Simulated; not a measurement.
Single-point calculation of CsC

The run: single-point calculation of CsC (2 atoms in the cell). Method and program: DFT r2SCAN, scalar-relativistic, plane waves, PAW, no spin polarisation.

The structure was made by swapping elements on the sites of another compound; it need not be a known phase. It belongs to a series of runs on one base structure; here: caesium chloride type (Pm-3m, No. 221).

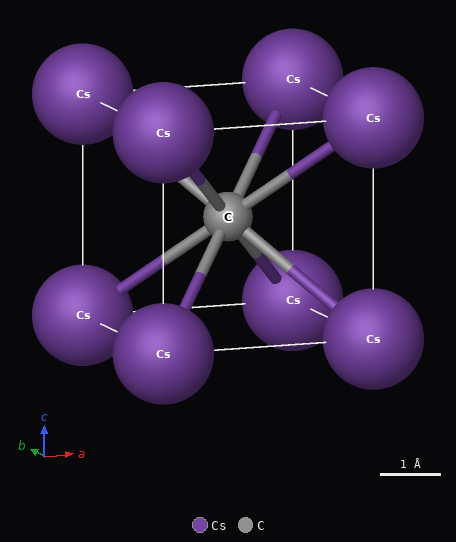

The input geometry (ball-and-stick view of the cell of the calculation, seen slightly off an axis). Near neighbours in the crystal (not all of them lie inside the picture): Cs has 8 C at 3.28 Å; C has 8 Cs at 3.28 Å.

### Key numbers

```json
{"quantity": "outcome", "value": "converged"}
{"quantity": "space group (tolerance 0.01 Å)", "value": "Pm-3m (221)"}
{"quantity": "electrons treated", "value": "13"}
{"quantity": "free energy", "value": "−5932.0470 eV"}
{"quantity": "Fermi energy", "value": "5.815 eV"}
{"quantity": "gap on the k-point mesh", "value": "none (metallic)"}
{"quantity": "pressure", "value": "0.22 GPa"}
{"quantity": "largest force (length of the vector)", "value": "under 0.001 eV/Å"}
{"quantity": "hardware", "value": "1 thread of Arm Neoverse V2, 128 GiB of memory available, shared host"}
{"quantity": "wall time", "value": "2.9 s"}
{"quantity": "peak memory", "value": "0.4 GiB"}
```

### The input
```yaml
crystal:
  lattice:
    - [3.7902428745, 0.0, 0.0]
    - [0.0, 3.7902428745, 0.0]
    - [0.0, 0.0, 3.7902428745]
  atoms:
    - { symbol: Cs, position: [0.0, 0.0, 0.0] }
    - { symbol: C, position: [0.5, 0.5, 0.5] }
basis:
  ecutwfc: 500
kpoints:
  mp_grid: { grid: [6, 6, 6] }
hamiltonian:
  xc: r2scan
scf:
  occupations: { method: gaussian, width: 0.1 }
  lower_state_search: "off"
output:
  forces: true
  stress: true
  eigenvalues: true
```

Command:
```bash
dft run input.yaml --threads 1 --pin off --max-ram 2560MiB --backend cpu --events-out ev --progress --plain --runs-dir out
```

### Log
```
Engine: dft, aarch64-unknown-linux-gnu
Pseudopotentials: kind: paw
Pseudopotential: Cs, paw, valence charge 9, recommended cutoff 500 eV (meta_gga), Cs.paw
Pseudopotential: C, paw, valence charge 4, recommended cutoff 500 eV (meta_gga), C.paw
Functional definition: r2SCAN
  parameter k0 = 0.174
  parameter k1 = 0.065
  parameter a1 = 4.9479
  exchange = r2scan_x(k0 = k0, k1 = k1, a1 = a1)
  correlation = r2scan_c
Crystal: 2 atoms, lattice volume = 54.450 Å³
Basis set: ecut = 500 eV, 1357 PW (Γ), exchange–correlation on 120×120×120 points (64 copies of the dense FFT grid, shifted against one another)
Bands: 11, of which v1, the nominal top of the filled ones, is band 7 counted from 1 (6 counted from 0)
Symmetry: 48 space group operations
Space group: Pm-3m (ITA 221), of the structure as read, at distance tolerance 3.8e-5 Å
k-points: 20 of 216
Non-local potential: Cs, projectors of the file, l = 0: 3, l = 1: 2, l = 2: 2, l = 3: 2
Non-local potential: C, projectors of the file, l = 0: 2, l = 1: 2, l = 2: 1
PAW form: soft (Blöchl's): semilocal exchange-correlation on the pseudo side does not see the compensation charge
PAW frozen core: Cs, regenerated for the run's functional (the file was generated under x = pbe(κ = 0.804, μ = 0.2195149727645171), c = pbe(β = 0.06672455060314922))
PAW frozen core: C, regenerated for the run's functional (the file was generated under x = pbe(κ = 0.804, μ = 0.2195149727645171), c = pbe(β = 0.06672455060314922))
PAW one-centre angular grid: Cs, 302 points (default); XC on 160 Gauss nodes
PAW one-centre angular grid: C, 302 points (default); XC on 239 of its mesh's 2573 points in the sphere
Initial density: superposition of atomic densities (neutral atoms: chi_scale 0, normalization atom), corrected by the library's trained network
Initial wavefunctions: pseudopotential atomic-orbital guess
Functional: x = r2scan, c = r2scan; τ floored in thin density (d = 2e-4 eV/Å³)
SCF iter   1: F=-5932.042784 eV  HF=-5932.032747 eV  |F-HF|=1.00e-2  |Δ(HF+E_count)|=         —  Δρ=5.07e-3  dr2=1.04e-2  dr2_τ=2.00e-3  ethr=1.77e-3  ⟨swp⟩=7.6  Hψ=1631  notcnv=0
preconditioner: auto → none  [metal: Δε(μ)=0.050 eV  Ē_g=10.907 eV  σ=0.100 eV  W_gap=0.27  n_scr=6 (ndim 8)  ℏωp=16.7 eV  f_vac=0.000  D(μ)=3.59/eV (n_scr^D=32)  sad-step TF]
SCF iter   2: F=-5932.046415 eV  HF=-5932.047165 eV  |F-HF|=7.50e-4  |Δ(HF+E_count)|=   1.44e-2  Δρ=2.37e-3  dr2=1.93e-3  dr2_τ=1.43e-4  ethr=7.96e-5  ⟨swp⟩=3.0  Hψ=567  notcnv=0  defer=3
SCF iter   3: F=-5932.047011 eV  HF=-5932.047000 eV  |F-HF|=1.09e-5  |Δ(HF+E_count)|=   1.65e-4  Δρ=2.68e-4  dr2=2.13e-5  dr2_τ=3.45e-6  ethr=1.48e-5  ⟨swp⟩=2.0  Hψ=257  notcnv=0  defer=3
SCF iter   4: F=-5932.047011 eV  HF=-5932.047013 eV  |F-HF|=1.66e-6  |Δ(HF+E_count)|=   1.34e-5  Δρ=5.89e-5  dr2=2.58e-6  dr2_τ=2.08e-7  ethr=1.64e-7  ⟨swp⟩=2.2  Hψ=336  notcnv=0  defer=3
iter 5 did not close the SCF: its close was put off for the readings that it lacked (scf_convergence_deferred on its scf_iter line)
SCF iter   5: F=-5932.047013 eV  HF=-5932.047013 eV  |F-HF|=9.97e-8  |Δ(HF+E_count)|=   4.97e-7  Δρ=8.86e-6  dr2=3.50e-8  dr2_τ=1.19e-8  ethr=1.99e-8  ⟨swp⟩=2.8  Hψ=351  notcnv=0  defer=3
SCF iter   6: F=-5932.047013 eV  HF=-5932.047013 eV  |F-HF|=2.89e-10  |Δ(HF+E_count)|=   1.12e-7  Δρ=1.51e-6  dr2=1.13e-9  dr2_τ=2.63e-10  ethr=2.69e-10  ⟨swp⟩=4.2  Hψ=1090  notcnv=0
SCF 1 converged in 6 iterations: F = -5932.047013 eV  dr2 = 1.13e-9
  greatest PAW one-centre occupation: 0.916 electrons in one spin orbital (limit 2), on the Cs atom at site 0 (counted from 0), in its partial waves of l = 0
```

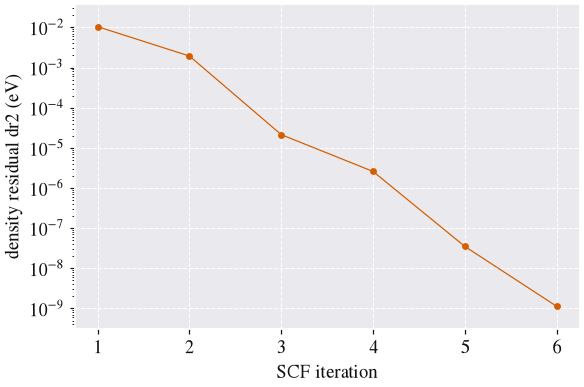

Convergence of the self-consistent field: density residual dr2 against the SCF iteration. The residual falls at every step.

```
SCF converged after 6 iterations
Free energy (F): -5932.047013 eV
Harris-Foulkes:  -5932.047013 eV  (|F-HF|=2.89e-10)
Internal energy: -5932.028842 eV  (E = F + TS)
E sigma→0 (E₀):  -5932.037928 eV
Entropy (-TS):   -0.018170 eV (-9.085 meV/atom)
Fermi energy:    5.815478 eV
--- Per-component energies (eV) ---
  E_band       = -37.463659
  E_kinetic    = 219.659944
  E_local      = -253.532158  (includes V_loc(G=0)·N_el)
  E_nonlocal   = 57.338107
  E_hartree    = 75.271494
  E_xc         = -205.903973
  E_vxc        = -197.223427  (∫ρ·V_xc dr)
  E_paw        = -5192.412552  (= ΣΔE_a)
  E_vpaw       = -24.097275  (= ΣTr[D̂ρ^β])
  E_aug_tail   = 0.000001  (compensation charges beyond the density's cutoff)
  E_vtau       = 9.847902  (kinetic-family band-sum trace: ∫τ·v_τ [+ j·A + Jᵃ·Aᵃ] dr)
  E_ewald      = -632.474811
  E_core_change = 0.025105  (= ΣΔE_core)
  E_smearing   = -0.018170  (= −TS)
  E_closure    = 0.000000  (closes the sum)
  Σ components = -5932.047013   (vs F -5932.047013, Δ=0.00e0)
--- Forces (eV/Å), atoms counted from 1 ---
  atom   1  Cs    -0.00000000    -0.00000000     0.00000000
  atom   2  C      0.00000000     0.00000000     0.00000000
  max |Σ_I F_I| component: 3.16e-30 eV/Å
--- Stress (GPa, compression-positive) ---
        0.224938       0.000000       0.000000
        0.000000       0.224938       0.000000
        0.000000       0.000000       0.224938
  P = ⅓ Tr σ = 0.2249 GPa (2.249 kbar)
--- Band table (eV; the first three rows and the last of 20) ---
  k-point 0: bands = ["-16.2545", "-3.4382", "-2.0151", "-2.0151", "-2.0151", "6.7049", "6.7049", "6.7049", "9.4837", "9.4837", "11.9708"]
  k-point 1: bands = ["-16.2062", "-3.8603", "-1.9562", "-1.9562", "-1.8357", "6.0579", "6.5714", "6.5714", "9.6884", "10.4652", "12.7431"]
  k-point 2: bands = ["-16.1065", "-4.5616", "-1.8332", "-1.8332", "-1.5326", "5.0399", "6.2906", "6.2906", "10.2075", "12.4676", "14.5179"]
  k-point 19: bands = ["-15.7093", "-3.0089", "-3.0089", "-3.0089", "-2.8279", "4.4142", "4.4142", "4.4142", "14.1364", "14.1364", "14.1364"]
```
